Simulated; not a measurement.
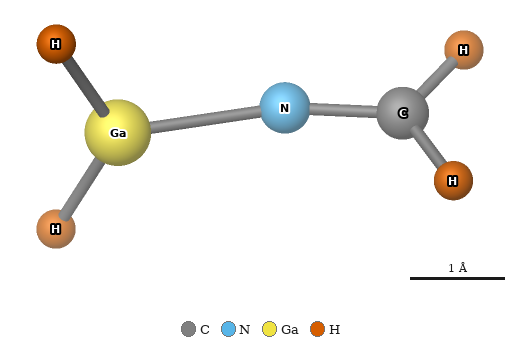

Figure 1. The input geometry (ball-and-stick view, seen at a tilt). Sticks mark near contacts. Bond lengths as drawn: C–H 1.12 Å, C–N 1.26 Å, Ga–H 1.56 Å and Ga–N 1.82 Å.

**Geometry relaxation of CH$_{4}$GaN**

- system: CH$_{4}$GaN
- method: RKS SPW92 (LDA)/def2-SVPD

## Input
```yaml
crystal:
  periodic: [false, false, false]
  atoms:
    - { symbol: C, position_ang: [-1.127578, 0.101393, -0.989418] }
    - { symbol: "N", position_ang: [-0.291374, -0.127472, -0.07773] }
    - { symbol: Ga, position_ang: [1.16315, -0.100996, 1.012353] }
    - { symbol: H, position_ang: [-0.953952, 0.851866, -1.79968] }
    - { symbol: H, position_ang: [-2.103997, -0.438869, -1.041735] }
    - { symbol: H, position_ang: [1.024663, 0.832318, 2.25795] }
    - { symbol: H, position_ang: [2.289088, -1.11823, 0.638268] }
basis:
  gaussian: { orbitals: def2-SVPD }
hamiltonian:
  xc: lda
output:
  forces: true
relax:
  f_tol: 0.003
  max_steps: 120
```

Launch command:
```bash
dft run input.yaml --threads 1 --pin off --max-ram 2560MiB --backend cpu --events-out ev --progress --plain --runs-dir out
```

## The program's output
```
The last accepted step is kept in [file] (removed where the run ends without a failure and the disk answers)
Engine: dft, aarch64-unknown-linux-gnu
Functional definition: SPW92
  exchange = slater_x
  correlation = pw_c
1015 factors; their error is unknown
mean field evaluation 1: about -54847.0530 eV, gradient 6.5e1 eV
mean field evaluation 2: about -54790.8164 eV, gradient 1.4e2 eV
mean field evaluation 4: about -54854.9948 eV, gradient 1.8e1 eV
mean field evaluation 8: about -54855.6408 eV, gradient 6.4e-2 eV
mean field evaluation 16: about -54855.5997 eV, gradient 2.4e-5 eV
mean field -54855.59969591 eV, -2015.9061063639 hartree, gradient 2.3e-5 eV, S^2 0.000000; 0 other end points of the search recorded, 0 dependent functions left out
the calculation of the forces begins
reference -54855.59973880 eV, -2015.9061079401 hartree; 24, 24 occupied and 86, 86 virtual orbitals, 1015 factors
relax step   1: F+E_penalty+E_count = -54855.59969591 eV  Δ(F+E_penalty+E_count) = +0.000e0 eV  max|allowed force component| = 4.378e-1 eV/Å  Δτ_max = 0.0000 Å  (28 SCF iters, accepted)
these checks for a lower state are left out or cut short: starts, cluster_reference, orbital_swaps, neighbouring_geometries, increment
1015 factors; their error is unknown
mean field -54855.61214635 eV, -2015.9065639090 hartree, gradient 1.1e-5 eV, S^2 0.000000; 0 other end points of the search recorded, 0 dependent functions left out
the calculation of the forces begins
reference -54855.61218912 eV, -2015.9065654809 hartree; 24, 24 occupied and 86, 86 virtual orbitals, 1015 factors
relax step   2: F+E_penalty+E_count = -54855.61214635 eV  Δ(F+E_penalty+E_count) = -1.245e-2 eV  max|allowed force component| = 2.450e-1 eV/Å  Δτ_max = 0.0388 Å  (31 SCF iters, accepted)
these checks for a lower state are left out or cut short: starts, cluster_reference, orbital_swaps, neighbouring_geometries, increment
1015 factors; their error is unknown
mean field -54855.60066704 eV, -2015.9061420522 hartree, gradient 1.1e-5 eV, S^2 0.000000; 0 other end points of the search recorded, 0 dependent functions left out
the calculation of the forces begins
reference -54855.60070975 eV, -2015.9061436217 hartree; 24, 24 occupied and 86, 86 virtual orbitals, 1015 factors
relax step   3: F+E_penalty+E_count = -54855.60066704 eV  Δ(F+E_penalty+E_count) = +1.148e-2 eV  max|allowed force component| = 4.891e-1 eV/Å  Δτ_max = 0.0452 Å  (31 SCF iters, rejected (line search))
these checks for a lower state are left out or cut short: starts, cluster_reference, orbital_swaps, neighbouring_geometries, increment
1015 factors; their error is unknown
mean field evaluation 32: about -54855.6451 eV, gradient 7.3e0 eV
mean field -54855.61642093 eV, -2015.9067209970 hartree, gradient 8.9e-6 eV, S^2 0.000000; 0 other end points of the search recorded, 0 dependent functions left out
the calculation of the forces begins
reference -54855.61646359 eV, -2015.9067225648 hartree; 24, 24 occupied and 86, 86 virtual orbitals, 1015 factors
relax step   4: F+E_penalty+E_count = -54855.61642093 eV  Δ(F+E_penalty+E_count) = -4.275e-3 eV  max|allowed force component| = 7.331e-2 eV/Å  Δτ_max = 0.0226 Å  (31 SCF iters, accepted)
these checks for a lower state are left out or cut short: starts, cluster_reference, orbital_swaps, neighbouring_geometries, increment
1015 factors; their error is unknown
mean field -54855.62063644 eV, -2015.9068759141 hartree, gradient 9.4e-6 eV, S^2 0.000000; 0 other end points of the search recorded, 0 dependent functions left out
the calculation of the forces begins
reference -54855.62067849 eV, -2015.9068774593 hartree; 24, 24 occupied and 86, 86 virtual orbitals, 1015 factors
relax step   5: F+E_penalty+E_count = -54855.62063644 eV  Δ(F+E_penalty+E_count) = -4.216e-3 eV  max|allowed force component| = 2.224e-1 eV/Å  Δτ_max = 0.1000 Å  (37 SCF iters, accepted)
these checks for a lower state are left out or cut short: starts, cluster_reference, orbital_swaps, neighbouring_geometries, increment
1015 factors; their error is unknown
mean field -54855.62215317 eV, -2015.9069316529 hartree, gradient 4.2e-6 eV, S^2 0.000000; 0 other end points of the search recorded, 0 dependent functions left out
the calculation of the forces begins
reference -54855.62219502 eV, -2015.9069331910 hartree; 24, 24 occupied and 86, 86 virtual orbitals, 1015 factors
relax step   6: F+E_penalty+E_count = -54855.62215317 eV  Δ(F+E_penalty+E_count) = -1.517e-3 eV  max|allowed force component| = 2.824e-2 eV/Å  Δτ_max = 0.0480 Å  (30 SCF iters, accepted)
these checks for a lower state are left out or cut short: starts, cluster_reference, orbital_swaps, neighbouring_geometries, increment
1015 factors; their error is unknown
mean field -54855.62205312 eV, -2015.9069279762 hartree, gradient 2.6e-5 eV, S^2 0.000000; 0 other end points of the search recorded, 0 dependent functions left out
the calculation of the forces begins
reference -54855.62209497 eV, -2015.9069295140 hartree; 24, 24 occupied and 86, 86 virtual orbitals, 1015 factors
relax step   7: F+E_penalty+E_count = -54855.62205312 eV  Δ(F+E_penalty+E_count) = +1.000e-4 eV  max|allowed force component| = 1.290e-1 eV/Å  Δτ_max = 0.0117 Å  (30 SCF iters, rejected (line search))
these checks for a lower state are left out or cut short: starts, cluster_reference, orbital_swaps, neighbouring_geometries, increment
1015 factors; their error is unknown
mean field evaluation 64: about -54855.6223 eV, gradient 3.6e-5 eV
mean field -54855.62231252 eV, -2015.9069375090 hartree, gradient 9.6e-6 eV, S^2 0.000000; 0 other end points of the search recorded, 0 dependent functions left out
the calculation of the forces begins
reference -54855.62235437 eV, -2015.9069390467 hartree; 24, 24 occupied and 86, 86 virtual orbitals, 1015 factors
relax step   8: F+E_penalty+E_count = -54855.62231252 eV  Δ(F+E_penalty+E_count) = -1.594e-4 eV  max|allowed force component| = 9.939e-3 eV/Å  Δτ_max = 0.0057 Å  (32 SCF iters, accepted)
these checks for a lower state are left out or cut short: starts, cluster_reference, orbital_swaps, neighbouring_geometries, increment
1015 factors; their error is unknown
mean field -54855.62243058 eV, -2015.9069418476 hartree, gradient 9.6e-6 eV, S^2 0.000000; 0 other end points of the search recorded, 0 dependent functions left out
the calculation of the forces begins
reference -54855.62247240 eV, -2015.9069433843 hartree; 24, 24 occupied and 86, 86 virtual orbitals, 1015 factors
relax step   9: F+E_penalty+E_count = -54855.62243058 eV  Δ(F+E_penalty+E_count) = -1.181e-4 eV  max|allowed force component| = 2.214e-3 eV/Å  Δτ_max = 0.0177 Å  (30 SCF iters, accepted)
these checks for a lower state are left out or cut short: starts, cluster_reference, orbital_swaps, neighbouring_geometries, increment
1015 factors; their error is unknown
mean field -54855.62244803 eV, -2015.9069424886 hartree, gradient 9.6e-6 eV, S^2 0.000000; 0 other end points of the search recorded, 0 dependent functions left out
the calculation of the forces begins
reference -54855.62248984 eV, -2015.9069440252 hartree; 24, 24 occupied and 86, 86 virtual orbitals, 1015 factors
relax step  10: F+E_penalty+E_count = -54855.62244803 eV  Δ(F+E_penalty+E_count) = -1.744e-5 eV  max|allowed force component| = 5.702e-3 eV/Å  Δτ_max = 0.0119 Å  (31 SCF iters, accepted)
these checks for a lower state are left out or cut short: starts, cluster_reference, orbital_swaps, neighbouring_geometries, increment
1015 factors; their error is unknown
mean field -54855.62195835 eV, -2015.9069244934 hartree, gradient 9.6e-6 eV, S^2 0.000000; 0 other end points of the search recorded, 0 dependent functions left out
the calculation of the forces begins
reference -54855.62200018 eV, -2015.9069260306 hartree; 24, 24 occupied and 86, 86 virtual orbitals, 1015 factors
relax step  11: F+E_penalty+E_count = -54855.62195835 eV  Δ(F+E_penalty+E_count) = +4.897e-4 eV  max|allowed force component| = 7.097e-2 eV/Å  Δτ_max = 0.0180 Å  (30 SCF iters, rejected (line search))
these checks for a lower state are left out or cut short: starts, cluster_reference, orbital_swaps, neighbouring_geometries, increment
1015 factors; their error is unknown
mean field -54855.62245132 eV, -2015.9069426097 hartree, gradient 5.6e-5 eV, S^2 0.000000; 0 other end points of the search recorded, 0 dependent functions left out
the calculation of the forces begins
reference -54855.62249313 eV, -2015.9069441463 hartree; 24, 24 occupied and 86, 86 virtual orbitals, 1015 factors
relax step  12: F+E_penalty+E_count = -54855.62245132 eV  Δ(F+E_penalty+E_count) = -3.295e-6 eV  max|allowed force component| = 7.829e-5 eV/Å  Δτ_max = 0.0005 Å  (20 SCF iters, accepted)
1015 factors; their error is unknown
mean field evaluation 96: about -54792.5484 eV, gradient 1.4e2 eV
```

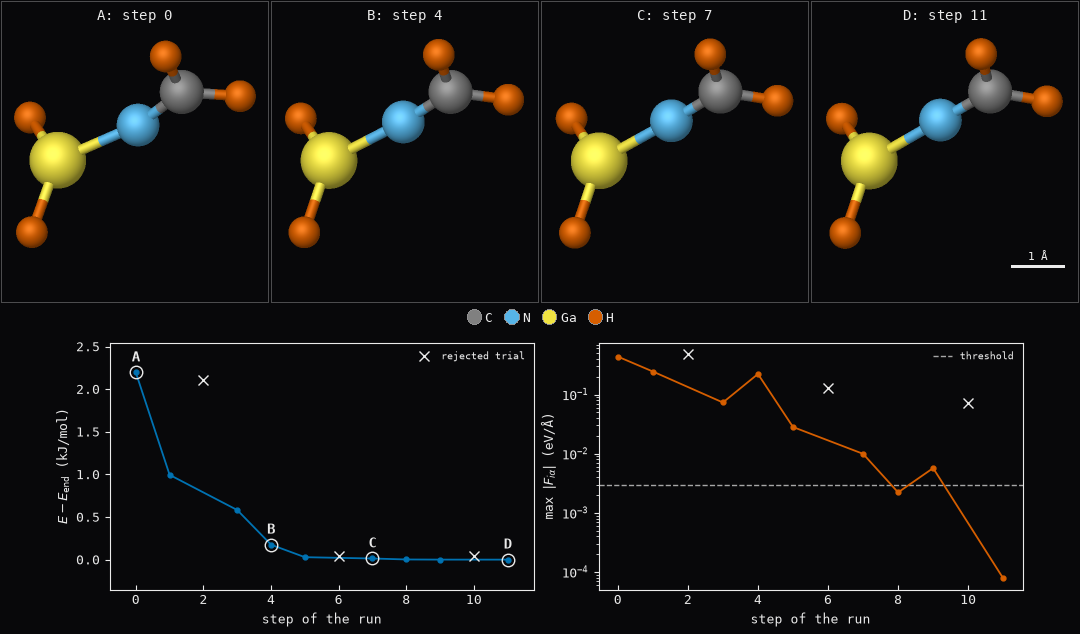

Figure 2. Frames of the relaxation (ball-and-stick view, seen at a tilt) above the curves, on which the letters mark them (the first geometry is step 0 here and step 1 in the log).

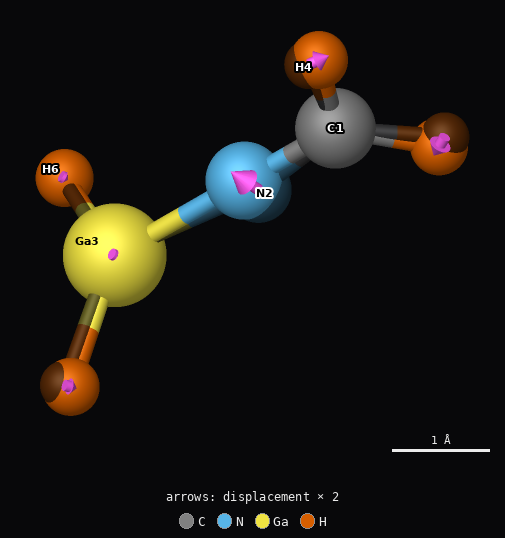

Figure 3. Start (faint) and end (solid) with the displacements as pink arrows, magnified 2 times (ball-and-stick view, seen at a tilt). The two geometries are laid on each other by the best rigid fit. The atom that moves furthest after the best rigid fit is N2 (0.20 Å). By element the largest moves are N 0.20 Å, H 0.14 Å, Ga 0.04 Å, C 0.03 Å. Among the contacts that change: N2–Ga3 1.818 → 1.783 Å, Ga3–H6 1.563 → 1.550 Å, C1–N2 1.258 → 1.249 Å. Among the angles that change: C1–N2–Ga3 164.5° → 180.0°. After 11 geometry steps the energy has fallen by 2.20 kJ/mol. The largest force component goes from 0.44 to under 0.0001 eV/Å. The line search rejected the trial steps at points 2, 6, 10 (counted from 0) and went back. (Atoms are counted from 1 in the order of the input.)

```
mean field -54855.62245132 eV, -2015.9069426097 hartree, gradient 5.6e-5 eV, S^2 0.000000; 1 other end points of the search recorded, 0 dependent functions left out
the calculation of the forces begins
reference -54855.62249313 eV, -2015.9069441463 hartree; 24, 24 occupied and 86, 86 virtual orbitals, 1015 factors
Total energy: -54855.62249313 eV, -2015.9069441463 hartree
Atom 0 at    -1.101828     0.123837    -0.997507 Å, force     0.000029    -0.000004    -0.000026 eV/Å
Atom 1 at    -0.179085     0.020208    -0.162131 Å, force     0.000003    -0.000071    -0.000046 eV/Å
Atom 2 at     1.137903    -0.127863     1.030180 Å, force     0.000023    -0.000016     0.000078 eV/Å
Atom 3 at    -1.059647     0.850357    -1.849488 Å, force    -0.000018     0.000047     0.000046 eV/Å
Atom 4 at    -2.028969    -0.503309    -0.946715 Å, force    -0.000012     0.000008     0.000010 eV/Å
Atom 5 at     0.998105     0.796872     2.266708 Å, force    -0.000014     0.000022    -0.000063 eV/Å
Atom 6 at     2.233522    -1.160093     0.658961 Å, force    -0.000010     0.000014     0.000002 eV/Å
Dipole moment:    -0.165961     0.018629    -0.150235 e Å
```

## Trajectory as extended XYZ (Å, eV, eV/Å), 12 frames, from step=1 to step=12
```
7
Properties=species:S:1:pos:R:3:forces:R:3 step=1 energy=-54855.59970
C    -1.1276    0.1014   -0.9894    0.4206  -0.1003   0.4378
N    -0.2914   -0.1275   -0.0777    0.1566   0.1374  -0.0194
Ga    1.1631   -0.1010    1.0124   -0.4100  -0.0280  -0.2971
H    -0.9540    0.8519   -1.7997    0.0176   0.0550  -0.0279
H    -2.1040   -0.4389   -1.0417   -0.0487  -0.0694   0.0143
H     1.0247    0.8323    2.2580    0.0017  -0.0865  -0.1386
H     2.2891   -1.1182    0.6383   -0.1377   0.0919   0.0309
7
Properties=species:S:1:pos:R:3:forces:R:3 step=2 energy=-54855.61215
C    -1.1205    0.1068   -0.9766    0.1029  -0.1265   0.0339
N    -0.2843   -0.1226   -0.0738    0.2017   0.0839   0.0961
Ga    1.1580   -0.0997    1.0051   -0.2450  -0.0247  -0.1400
H    -0.9571    0.8721   -1.7774   -0.0154   0.0293   0.0003
H    -2.0790   -0.4677   -1.0485   -0.0297   0.0300   0.0263
H     1.0221    0.8418    2.2333    0.0097  -0.0240  -0.0186
H     2.2608   -1.1307    0.6380   -0.0242   0.0320   0.0019
7
Properties=species:S:1:pos:R:3:forces:R:3 step=3 energy=-54855.60067 accepted=F
C    -1.0923    0.0770   -0.9956   -0.4891   0.3747   0.1483
N    -0.2678   -0.1315   -0.0827    0.1972  -0.0573  -0.0102
Ga    1.1498   -0.0976    1.0018   -0.0037  -0.0549   0.0107
H    -0.9638    0.8924   -1.7575    0.0679  -0.1967  -0.0763
H    -2.0808   -0.4572   -1.0250    0.1554  -0.0689  -0.1236
H     1.0105    0.8455    2.2204    0.0016   0.0286   0.0496
H     2.2444   -1.1286    0.6387    0.0706  -0.0254   0.0014
7
Properties=species:S:1:pos:R:3:forces:R:3 step=4 energy=-54855.61642
C    -1.1131    0.1038   -0.9803    0.0059  -0.0663   0.0635
N    -0.2729   -0.1113   -0.0788    0.0153   0.0733  -0.0580
Ga    1.1473   -0.1043    1.0071   -0.0200  -0.0125  -0.0061
H    -0.9564    0.8605   -1.7908   -0.0032   0.0113  -0.0010
H    -2.0807   -0.4590   -1.0278    0.0043   0.0046  -0.0076
H     1.0175    0.8299    2.2385   -0.0009  -0.0011   0.0037
H     2.2583   -1.1195    0.6321   -0.0015  -0.0092   0.0055
7
Properties=species:S:1:pos:R:3:forces:R:3 step=5 energy=-54855.62064
C    -1.1065    0.1125   -0.9897   -0.2196   0.0744  -0.2224
N    -0.2237   -0.0363   -0.1230    0.1605  -0.0208   0.1309
Ga    1.1420   -0.1157    1.0203    0.0257  -0.0065   0.0274
H    -1.0174    0.8565   -1.8265    0.0174  -0.0417   0.0534
H    -2.0558   -0.4854   -0.9903    0.0394  -0.0047   0.0251
H     1.0162    0.8100    2.2582   -0.0129   0.0016  -0.0059
H     2.2451   -1.1416    0.6510   -0.0106  -0.0022  -0.0085
7
Properties=species:S:1:pos:R:3:forces:R:3 step=6 energy=-54855.62215
C    -1.1042    0.1196   -0.9942   -0.0282   0.0054  -0.0279
N    -0.1963   -0.0039   -0.1455   -0.0042   0.0046  -0.0090
Ga    1.1413   -0.1231    1.0273   -0.0049  -0.0008  -0.0029
H    -1.0438    0.8525   -1.8402    0.0204   0.0026   0.0126
H    -2.0411   -0.4950   -0.9664    0.0156  -0.0098   0.0241
H     1.0054    0.8024    2.2627   -0.0051   0.0078   0.0086
H     2.2387   -1.1524    0.6563    0.0064  -0.0098  -0.0054
7
Properties=species:S:1:pos:R:3:forces:R:3 step=7 energy=-54855.62205 accepted=F
C    -1.1048    0.1210   -0.9964    0.1290  -0.0184   0.1223
N    -0.1915    0.0020   -0.1493   -0.1262   0.0214  -0.1236
Ga    1.1408   -0.1239    1.0277    0.0061  -0.0037   0.0085
H    -1.0433    0.8543   -1.8418   -0.0215  -0.0199   0.0076
H    -2.0369   -0.5000   -0.9568    0.0082   0.0204  -0.0188
H     0.9996    0.8027    2.2629    0.0049  -0.0040  -0.0013
H     2.2360   -1.1560    0.6537   -0.0005   0.0042   0.0053
7
Properties=species:S:1:pos:R:3:forces:R:3 step=8 energy=-54855.62231
C    -1.1044    0.1203   -0.9951   -0.0041   0.0001  -0.0043
N    -0.1943   -0.0007   -0.1481   -0.0011   0.0046  -0.0062
Ga    1.1405   -0.1238    1.0274   -0.0026  -0.0005  -0.0014
H    -1.0439    0.8533   -1.8410   -0.0003  -0.0061   0.0076
H    -2.0390   -0.4975   -0.9618    0.0099   0.0036   0.0038
H     1.0033    0.8023    2.2630   -0.0025   0.0014   0.0020
H     2.2378   -1.1539    0.6556    0.0007  -0.0031  -0.0015
7
Properties=species:S:1:pos:R:3:forces:R:3 step=9 energy=-54855.62243
C    -1.1028    0.1224   -0.9965   -0.0015   0.0005  -0.0015
N    -0.1851    0.0119   -0.1565    0.0022   0.0010   0.0000
Ga    1.1390   -0.1263    1.0291    0.0004  -0.0003   0.0007
H    -1.0531    0.8515   -1.8459   -0.0008   0.0002  -0.0008
H    -2.0328   -0.5010   -0.9526    0.0001  -0.0007   0.0010
H     0.9997    0.7993    2.2651    0.0000  -0.0006   0.0001
H     2.2351   -1.1578    0.6572   -0.0004   0.0000   0.0006
7
Properties=species:S:1:pos:R:3:forces:R:3 step=10 energy=-54855.62245
C    -1.1021    0.1242   -0.9973    0.0032  -0.0057  -0.0050
N    -0.1792    0.0205   -0.1621   -0.0024   0.0019  -0.0007
Ga    1.1378   -0.1279    1.0302    0.0008   0.0003   0.0011
H    -1.0597    0.8502   -1.8498   -0.0010   0.0008   0.0034
H    -2.0288   -0.5036   -0.9469   -0.0004   0.0028   0.0014
H     0.9984    0.7967    2.2668   -0.0004   0.0005   0.0004
H     2.2335   -1.1601    0.6591    0.0001  -0.0005  -0.0006
7
Properties=species:S:1:pos:R:3:forces:R:3 step=11 energy=-54855.62196 accepted=F
C    -1.0976    0.1214   -1.0030   -0.0305   0.0656   0.0710
N    -0.1686    0.0307   -0.1725   -0.0105  -0.0142  -0.0272
Ga    1.1360   -0.1298    1.0323   -0.0017  -0.0046  -0.0107
H    -1.0715    0.8514   -1.8530    0.0181  -0.0293  -0.0121
H    -2.0250   -0.5044   -0.9360    0.0233  -0.0182  -0.0210
H     0.9957    0.7936    2.2695   -0.0037   0.0033  -0.0003
H     2.2310   -1.1629    0.6626    0.0050  -0.0025   0.0003
7
Properties=species:S:1:pos:R:3:forces:R:3 step=12 energy=-54855.62245
C    -1.1018    0.1238   -0.9975    0.0000   0.0000   0.0000
N    -0.1791    0.0202   -0.1621    0.0000  -0.0001   0.0000
Ga    1.1379   -0.1279    1.0302    0.0000   0.0000   0.0001
H    -1.0596    0.8504   -1.8495    0.0000   0.0000   0.0000
H    -2.0290   -0.5033   -0.9467    0.0000   0.0000   0.0000
H     0.9981    0.7969    2.2667    0.0000   0.0000  -0.0001
H     2.2335   -1.1601    0.6590    0.0000   0.0000   0.0000
```

## Summary

```json
{"quantity": "outcome", "value": "converged"}
{"quantity": "total energy", "value": "−54855.6225 eV"}
{"quantity": "mean-field energy", "value": "−54855.6225 eV"}
{"quantity": "largest force (length of the vector) at the end", "value": "under 0.001 eV/Å"}
{"quantity": "hardware", "value": "1 thread of Arm Neoverse V2, 112 GiB of memory available, shared host"}
{"quantity": "wall time", "value": "27 s"}
{"quantity": "peak memory", "value": "0.13 GiB"}
```
